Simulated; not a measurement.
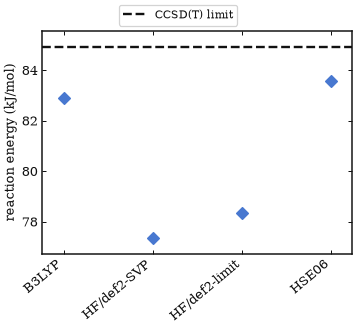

Electronic reaction energy of C₂H₆AlF ([CH3][AlH][CH2]F) + LiHS ([Li][SH]) → CH₃LiS ([Li][S]C) + CH₄AlF (F[CH2][AlH2]) (SMILES in brackets) at several levels (functionals in def2-TZVPP unless a basis is named), isolated molecules at PBE0-D4 triple-zeta geometries, minima by their frequencies, no zero-point or thermal terms. The line is frozen-core CCSD(T) at the basis limit (MP2 extrapolated from triple and quadruple zeta, plus CCSD(T) less MP2 in a smaller set). The distance of HF/def2-SVP to the limit includes basis error.

### What range do the values span, the line included?

From 77.3 kJ/mol (HF/def2-SVP) to 84.9 kJ/mol (CCSD(T) limit).

### Which level comes closest to the line (CCSD(T) limit), and which misses most?

Closest HSE06 (83.6 kJ/mol), against 84.9 kJ/mol; farthest HF/def2-SVP (77.3 kJ/mol).

Note: outer-core shells are correlated without core-valence functions, which makes the correlated values less sure; one conformer of each flexible molecule.
